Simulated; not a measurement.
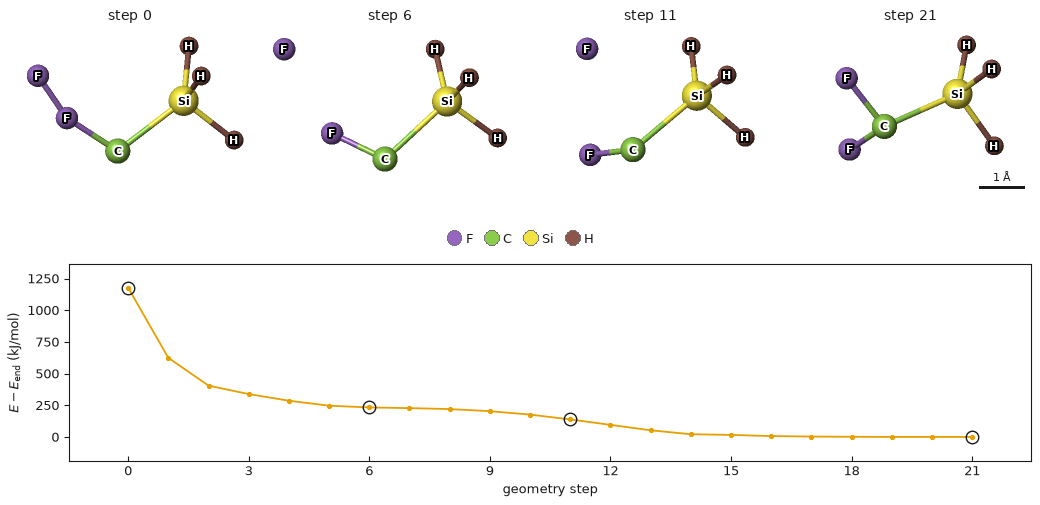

Frames of a relaxation of CH3F2Si (charge −1), marked on the history of the run. Style: ball-and-stick. Shown at a tilt.



Theory: RKS PBE-D4/def2-SVPD.

Input file:
```yaml
crystal:
  periodic: [false, false, false]
  atoms:
    - {symbol: F, position_ang: [1.323398, -1.182181, 1.145365]}
    - {symbol: C, position_ang: [0.355449, -1.137729, 0.104745]}
    - {symbol: F, position_ang: [2.103351, -0.776694, 1.962221]}
    - {symbol: Si, position_ang: [-0.140830, 0.627319, -0.292525]}
    - {symbol: H, position_ang: [-1.157714, 0.553812, -1.392792]}
    - {symbol: H, position_ang: [-0.721251, 1.708593, 0.641806]}
    - {symbol: H, position_ang: [1.070411, 1.298024, -0.869666]}
basis:
  gaussian: {orbitals: def2-SVPD}
total_charge: -1
hamiltonian: {xc: pbe, dispersion: d4}
relax: {f_tol: 0.03, max_steps: 250}
```

Run as
```bash
dft run in.yaml --threads 2 --pin off --events-out ev --progress --plain --max-ram 4352MiB
```

> Describe the path.

The atom that moves furthest after the best rigid fit is F1 (1.23 Å). Largest moves by element: F 1.23 Å, C 0.82 Å, H 0.47 Å, Si 0.26 Å. Some distances before and after: C2–F3 2.576 → 1.452 Å, F1–F3 1.200 → 2.258 Å, C2–Si4 1.876 → 1.909 Å, F1–C2 1.422 → 1.452 Å. New bonds form, among them: C2–F3 (2.58 → 1.45 Å). Bonds break, among them: F1–F3 (1.20 → 2.26 Å). Bond angles that change, for instance: F1–C2–Si4 111.4° → 109.0°. Among other motions, groups turn about C2–Si4 by about 110°. Over 21 geometry steps the energy falls by 1178.0 kJ/mol. Largest force component: 17 eV/Å at the start, 0.025 eV/Å at the end. The run took 36 s on 2 threads of Arm Neoverse V2, with other jobs on the host. From step 0 to 6: F3 moves most (0.71 Å), energy −945.2 kJ/mol. From step 6 to 11: F3 moves most (0.92 Å), energy −94.8 kJ/mol. From step 11 to 21: F3 moves most (0.70 Å), energy −138.0 kJ/mol.

```json
{"step": "0", "E − E(0), kJ/mol": "0.00", "largest force component, eV/Å": "17.1608"}
{"step": "1", "E − E(0), kJ/mol": "-553.44", "largest force component, eV/Å": "11.0357"}
{"step": "2", "E − E(0), kJ/mol": "-773.17", "largest force component, eV/Å": "5.2380"}
{"step": "3", "E − E(0), kJ/mol": "-839.71", "largest force component, eV/Å": "3.9155"}
{"step": "4", "E − E(0), kJ/mol": "-892.16", "largest force component, eV/Å": "3.2027"}
{"step": "5", "E − E(0), kJ/mol": "-931.45", "largest force component, eV/Å": "1.9721"}
{"step": "6", "E − E(0), kJ/mol": "-945.19", "largest force component, eV/Å": "0.5329"}
{"step": "7", "E − E(0), kJ/mol": "-950.61", "largest force component, eV/Å": "0.4348"}
{"step": "8", "E − E(0), kJ/mol": "-958.00", "largest force component, eV/Å": "0.4169"}
{"step": "9", "E − E(0), kJ/mol": "-974.85", "largest force component, eV/Å": "0.8920"}
{"step": "10", "E − E(0), kJ/mol": "-1001.72", "largest force component, eV/Å": "1.5488"}
{"step": "11", "E − E(0), kJ/mol": "-1039.99", "largest force component, eV/Å": "1.7530"}
{"step": "12", "E − E(0), kJ/mol": "-1082.49", "largest force component, eV/Å": "1.5344"}
{"step": "13", "E − E(0), kJ/mol": "-1125.64", "largest force component, eV/Å": "0.8205"}
{"step": "14", "E − E(0), kJ/mol": "-1156.58", "largest force component, eV/Å": "0.6333"}
{"step": "15", "E − E(0), kJ/mol": "-1161.98", "largest force component, eV/Å": "0.6801"}
{"step": "16", "E − E(0), kJ/mol": "-1171.06", "largest force component, eV/Å": "0.2046"}
{"step": "17", "E − E(0), kJ/mol": "-1174.94", "largest force component, eV/Å": "0.3522"}
{"step": "18", "E − E(0), kJ/mol": "-1176.71", "largest force component, eV/Å": "0.2505"}
{"step": "19", "E − E(0), kJ/mol": "-1177.69", "largest force component, eV/Å": "0.1599"}
{"step": "20", "E − E(0), kJ/mol": "-1177.87", "largest force component, eV/Å": "0.0743"}
{"step": "21", "E − E(0), kJ/mol": "-1178.00", "largest force component, eV/Å": "0.0245"}
```
